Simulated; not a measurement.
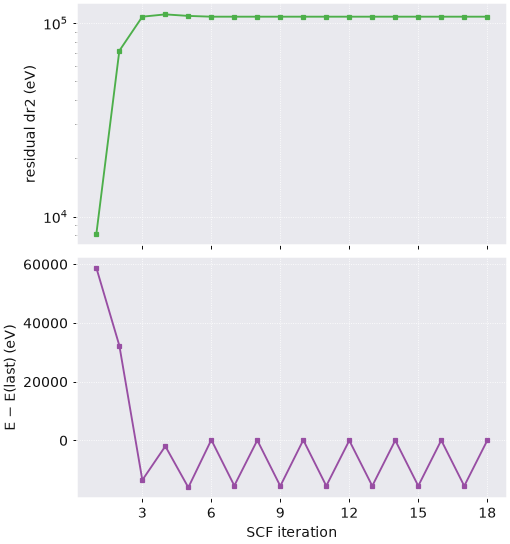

The plot shows the SCF iterations of a calculation: density residual dr2, Harris–Foulkes energy less its last value. dr2 is the charge part; the magnetisation has a residual of its own.

The run: Cr₄B₂AuO₂F₆ (interface cell, 15 atoms in the cell), by DFT, PBE+U, PAW, plane waves, scalar-relativistic; cutoff 420 eV, 3×3×2 k-mesh, Fermi–Dirac smearing of 0.03 eV, collinear spins, U = 3.7 eV on Cr d.
Setting under test: linear mixing, beta 0.9, no preconditioner.

**Did the calculation converge?**

It did not finish: the time limit cut it off after 18 iterations. The residual first climbs from 8 × 10³. In the end the energy jumps back and forth between two values on alternate steps while the residual stays near 1.1 × 10⁵, so the iteration is locked in a two-step cycle.

Time and hardware: the run behind this was stopped at its time limit after 12 min of wall time on 2 threads of Intel Xeon at 2.5 GHz (Skylake/Cascade Lake). Shared host; development build.
